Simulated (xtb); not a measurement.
Run report: C3H7NSi, calculation of the molecule and its ions

- system: C3H7NSi
- method: GFN1-xTB (xtb 6.7.1 later snapshot)

The geometry was optimised with GFN1-xTB.

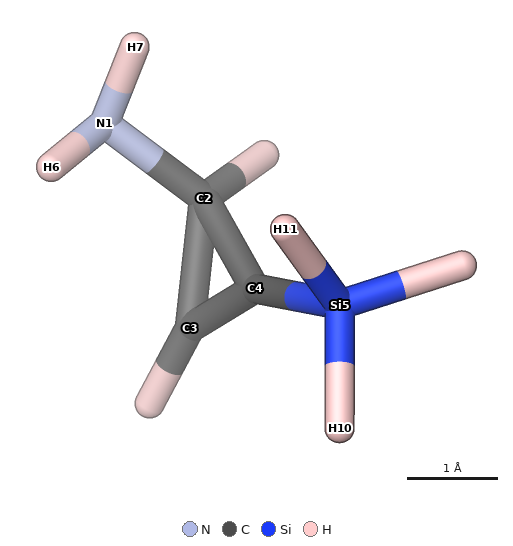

The structure (stick view, seen at a tilt; atoms are numbered from 1 in the order of the input).

Input file (mol.xyz)
```
12

N     -2.08910    -0.01203     0.31630
C     -0.87118    -0.71572     0.61553
C      0.10138    -0.11398     1.52555
C      0.49393    -0.07970     0.25763
Si     1.62665     0.37021    -1.11450
H     -1.93041     0.98765     0.37031
H     -2.39429    -0.24382    -0.62213
H     -0.98890    -1.79614     0.56520
H      0.31589     0.15288     2.53972
H      2.75685     1.13586    -0.62268
H      0.88309     1.16056    -2.07862
H      2.09610    -0.84576    -1.75229
```

File detailed.inp
```
$chrg 0
$spin 0
$end
```

Run as:
```bash
xtb mol.xyz --gfn 1 --vipea --acc 0.1 --input detailed.inp > mol.out
```

Log
```
* xtb version 6.7.1
   ID    Z sym.   atoms
    1    7 N      1
    2    6 C      2-4
    3   14 Si     5
    4    1 H      6-12

           -------------------------------------------------
          |                Calculation Setup                |
           -------------------------------------------------

          program call               : xtb mol.xyz --gfn 1 --vipea --acc 0.1 --input detailed.inp
          coordinate file            : mol.xyz
          omp threads                :                     1

           -------------------------------------------------
          |                 G F N 1 - x T B                 |
           -------------------------------------------------

      * Hamiltonian:
        H0-scaling (s, p, d)           1.850000    2.250000    2.000000
        zeta-weighting                 0.000000
      * Dispersion:
        s8                             2.400000
        a1                             0.630000
        a2                             5.000000
        s9                             0.000000
      * Repulsion:
        kExp                           1.500000
        rExp                           1.000000
      * Coulomb:
        alpha                          2.000000
        third order                    atomic
        anisotropic                    false
      * Halogen bond correction:
        rad-scale                      1.300000
        damping                        0.440000

          ...................................................
          :                      SETUP                      :
          :.................................................:
          :  # basis functions                  40          :
          :  # atomic orbitals                  39          :
          :  # shells                           25          :
          :  # electrons                        28          :
          :  # halogen bonds                     0          :
          :  max. iterations                   250          :
          :  Hamiltonian                  GFN1-xTB          :
          :  restarted?                      false          :
          :  GBSA solvation                  false          :
          :  PC potential                    false          :
          :  electronic temp.          300.0000000     K    :
          :  accuracy                    0.1000000          :
          :  -> integral cutoff          0.3500000E+02      :
          :  -> integral neglect         0.1000000E-08      :
          :  -> SCF convergence          0.1000000E-06 Eh   :
          :  -> wf. convergence          0.2000000E-05 e    :
          :  Broyden damping             0.4000000          :
          :  net charge                          0          :
          :  unpaired electrons                  0          :
          ...................................................

 iter      E             dE          RMSdq      gap      omega  full diag
   1    -15.2669980 -0.152670E+02  0.783E+00    2.88       0.0  T
   2    -15.2953166 -0.283186E-01  0.469E+00    2.94       1.0  T
   3    -15.2887974  0.651923E-02  0.107E+00    2.99       1.0  T
   4    -15.2987010 -0.990359E-02  0.250E-01    2.99       1.0  T
   5    -15.2990354 -0.334387E-03  0.302E-02    3.00       1.0  T
   6    -15.2990441 -0.868171E-05  0.761E-03    2.99       3.8  T
   7    -15.2990443 -0.188181E-06  0.235E-03    2.99      12.3  T
   8    -15.2990443 -0.779143E-08  0.914E-04    2.99      31.6  T
   9    -15.2990443 -0.850536E-09  0.170E-04    2.99     170.1  T
  10    -15.2990443 -0.915890E-10  0.639E-05    2.99     452.0  T
  11    -15.2990443 -0.257021E-10  0.122E-05    2.99    2367.2  T
  12    -15.2990443 -0.730083E-12  0.490E-07    2.99   58940.9  T

   *** convergence criteria satisfied after 12 iterations ***

         #    Occupation            Energy/Eh            Energy/eV
      -------------------------------------------------------------
         1        2.0000           -0.7543980             -20.5282
       ...           ...                  ...                  ...
         8        2.0000           -0.5084982             -13.8369
         9        2.0000           -0.4913029             -13.3690
        10        2.0000           -0.4733276             -12.8799
        11        2.0000           -0.4680227             -12.7355
        12        2.0000           -0.4571288             -12.4391
        13        2.0000           -0.4345452             -11.8246
        14        2.0000           -0.3956577             -10.7664 (HOMO)
        15                         -0.2858045              -7.7771 (LUMO)
        16                         -0.1925426              -5.2393
        17                         -0.1833437              -4.9890
        18                         -0.1637156              -4.4549
        19                         -0.1287715              -3.5041
       ...                                ...                  ...
        39                          1.3945722              37.9482
      -------------------------------------------------------------
                  HL-Gap            0.1098532 Eh            2.9893 eV
             Fermi-level           -0.3407311 Eh           -9.2718 eV

 SCC (total)                   0 d,  0 h,  0 min,  0.008 sec
 SCC setup                      ...        0 min,  0.000 sec (  0.812%)
 Dispersion                     ...        0 min,  0.000 sec (  0.387%)
 classical contributions        ...        0 min,  0.000 sec (  0.087%)
 integral evaluation            ...        0 min,  0.002 sec ( 20.836%)
 iterations                     ...        0 min,  0.003 sec ( 37.401%)
 molecular gradient             ...        0 min,  0.003 sec ( 39.209%)
 printout                       ...        0 min,  0.000 sec (  1.145%)

         :::::::::::::::::::::::::::::::::::::::::::::::::::::
         ::                     SUMMARY                     ::
         :::::::::::::::::::::::::::::::::::::::::::::::::::::
         :: total energy             -15.094656100760 Eh    ::
         :: gradient norm              0.000035853007 Eh/a0 ::
         :: HOMO-LUMO gap              2.989256997659 eV    ::
         ::.................................................::
         :: SCC energy               -15.299044263631 Eh    ::
         :: -> electrostatic           0.021308164456 Eh    ::
         :: repulsion energy           0.208508737604 Eh    ::
         :: dispersion energy         -0.004120574732 Eh    ::
         :: halogen bond corr.         0.000000000000 Eh    ::
         :: add. restraining           0.000000000000 Eh    ::
         :: total charge              -0.000000000000 e     ::
         :::::::::::::::::::::::::::::::::::::::::::::::::::::

           -------------------------------------------------
          |        vertical delta SCC IP calculation        |
           -------------------------------------------------

 iter      E             dE          RMSdq      gap      omega  full diag
   1    -14.7435646 -0.147436E+02  0.170E+00    2.99       0.0  T
   2    -14.7729597 -0.293951E-01  0.991E-01    3.81       1.0  T
   3    -14.7815331 -0.857340E-02  0.603E-01    3.53       1.0  T
   4    -14.7785983  0.293481E-02  0.612E-01    3.58       1.0  T
   5    -14.7838799 -0.528158E-02  0.248E-01    3.54       1.0  T
   6    -14.7850926 -0.121267E-02  0.657E-02    3.56       1.0  T
   7    -14.7851264 -0.338460E-04  0.214E-02    3.56       1.4  T
   8    -14.7851288 -0.243955E-05  0.486E-03    3.56       5.9  T
   9    -14.7851288  0.726083E-07  0.413E-03    3.56       7.0  T
  10    -14.7851288  0.626209E-08  0.276E-03    3.56      10.5  T
  11    -14.7851290 -0.196686E-06  0.105E-03    3.56      27.6  T
  12    -14.7851290 -0.270676E-07  0.489E-04    3.56      59.0  T
  13    -14.7851290 -0.734384E-08  0.575E-05    3.56     502.0  T
  14    -14.7851290 -0.896403E-10  0.191E-05    3.56    1514.5  T
  15    -14.7851290 -0.110312E-10  0.217E-06    3.56   13310.9  T
     SCC iter.                  ...        0 min,  0.003 sec
     gradient                   ...        0 min,  0.003 sec
------------------------------------------------------------------------
empirical IP shift (eV):    4.8455
delta SCC IP (eV):    9.1388
------------------------------------------------------------------------
           -------------------------------------------------
          |        vertical delta SCC EA calculation        |
           -------------------------------------------------

 iter      E             dE          RMSdq      gap      omega  full diag
   1    -15.3837656 -0.153838E+02  0.250E+00    3.02       0.0  T
   2    -15.4602880 -0.765224E-01  0.147E+00    1.77       1.0  T
   3    -15.4652771 -0.498909E-02  0.102E+00    1.84       1.0  T
   4    -15.4667094 -0.143229E-02  0.575E-01    1.59       1.0  T
   5    -15.4671658 -0.456394E-03  0.254E-01    1.64       1.0  T
   6    -15.4671760 -0.102484E-04  0.104E-01    1.61       1.0  T
   7    -15.4671938 -0.177880E-04  0.294E-02    1.61       1.0  T
   8    -15.4671950 -0.113635E-05  0.320E-03    1.62       9.0  T
   9    -15.4671950 -0.285368E-07  0.631E-04    1.62      45.8  T
  10    -15.4671950 -0.235489E-08  0.182E-04    1.62     158.3  T
  11    -15.4671950 -0.848175E-10  0.908E-05    1.62     317.8  T
  12    -15.4671950 -0.206679E-10  0.196E-05    1.62    1475.1  T
  13    -15.4671950 -0.192202E-11  0.382E-06    1.62    7549.1  T
     SCC iter.                  ...        0 min,  0.003 sec
     gradient                   ...        0 min,  0.003 sec
------------------------------------------------------------------------
empirical EA shift (eV):    4.8455
delta SCC EA (eV):   -0.2699
------------------------------------------------------------------------
           -------------------------------------------------
          |                Property Printout                |
           -------------------------------------------------

    * Orbital Energies and Occupations

         #    Occupation            Energy/Eh            Energy/eV
      -------------------------------------------------------------
         1        2.0000           -0.5771258             -15.7044
       ...           ...                  ...                  ...
         3        2.0000           -0.4292745             -11.6812
         4        2.0000           -0.4036793             -10.9847
         5        2.0000           -0.3771884             -10.2638
         6        2.0000           -0.3626978              -9.8695
         7        2.0000           -0.3361270              -9.1465
         8        2.0000           -0.3033135              -8.2536
         9        2.0000           -0.2985420              -8.1237
        10        2.0000           -0.2964450              -8.0667
        11        2.0000           -0.2780545              -7.5662
        12        2.0000           -0.2450341              -6.6677
        13        2.0000           -0.2089319              -5.6853
        14        2.0000           -0.1974851              -5.3738
        15        1.0000           -0.0557655              -1.5175 (HOMO)
        16                          0.0036268               0.0987 (LUMO)
        17                          0.0151221               0.4115
        18                          0.0380094               1.0343
        19                          0.0598075               1.6274
        20                          0.0836376               2.2759
        21                          0.0911677               2.4808
        22                          0.1043627               2.8399
        23                          0.1162292               3.1628
        24                          0.1180077               3.2112
        25                          0.1216474               3.3102
        26                          0.1314338               3.5765
       ...                                ...                  ...
        39                          1.5835669              43.0910
      -------------------------------------------------------------
                  HL-Gap            0.0593923 Eh            1.6161 eV
             Fermi-level           -0.0763474 Eh           -2.0775 eV

  Mulliken/CM5 charges         n(s)   n(p)   n(d)
     1     -0.51930 -0.96246   1.458  4.061  0.000
     2      0.12615  0.12659   0.970  2.904  0.000
     3     -0.23888 -0.28752   0.987  3.252  0.000
     4     -0.18062 -0.14678   1.055  3.125  0.000
     5     -0.17631 -0.47876   1.221  2.292  0.663
     6      0.17289  0.36197   0.827  0.000  0.000
     7      0.15989  0.34733   0.840  0.000  0.000
     8     -0.04387  0.02182   1.044  0.000  0.000
     9     -0.02264  0.03255   1.023  0.000  0.000
    10     -0.08534  0.00213   1.085  0.000  0.000
    11     -0.09535 -0.00778   1.095  0.000  0.000
    12     -0.09662 -0.00908   1.097  0.000  0.000

Wiberg/Mayer (AO) data.
largest (>0.10) Wiberg bond orders for each atom

 ---------------------------------------------------------------------------
     #   Z sym  total        # sym  WBO       # sym  WBO       # sym  WBO
 ---------------------------------------------------------------------------
     1   7      2.968 --     7      0.966     2      0.964     6      0.959
     2   6      3.894 --     3      1.001     8      0.973     1      0.964
                             4      0.849
     3   6      3.611 --     4      1.388     2      1.001     9      0.976
                             5      0.173
     4   6      3.851 --     5      1.507     3      1.388     2      0.849
     5  14      4.629 --     4      1.507    10      0.954    11      0.946
                            12      0.944     3      0.173
     6   1      0.993 --     1      0.959
     7   1      0.993 --     1      0.966
     8   1      1.017 --     2      0.973
     9   1      1.002 --     3      0.976
    10   1      0.991 --     5      0.954
    11   1      0.991 --     5      0.946
    12   1      0.991 --     5      0.944
 ---------------------------------------------------------------------------

Topologies differ in total number of bonds
Writing topology from bond orders to xtbtopo.mol

 dipole moment from electron density (au)
     X       Y       Z
  -0.9281   0.1692  -0.6691  total (Debye):    2.940

           -------------------------------------------------
          | TOTAL ENERGY              -15.262806820949 Eh   |
          | GRADIENT NORM               0.160187346149 Eh/α |
          | HOMO-LUMO GAP               1.616146534980 eV   |
           -------------------------------------------------

------------------------------------------------------------------------
------------------------------------------------------------------------
 total:
 *  cpu-time:     0 d,  0 h,  0 min,  0.027 sec
 * ratio c/w:     1.000 speedup
 SCF:
 *  cpu-time:     0 d,  0 h,  0 min,  0.023 sec
 * ratio c/w:     1.000 speedup
```

Standard error
```
normal termination of xtb
```

Key numbers

- outcome: converged
- electrons treated: 28
- total energy: −15.094656 hartree
- dispersion energy: −0.004121 hartree
- basis functions: 40
- hardware: 1 thread of Arm Neoverse V2, 24 GiB of memory available, shared host
- peak memory: 0.073 GiB

Remarks

Settings chosen away from the usual ones: method = gfn1-xtb; task = vipea; x = {"accuracy": 0.1}; geo = {"prev": "A"}.
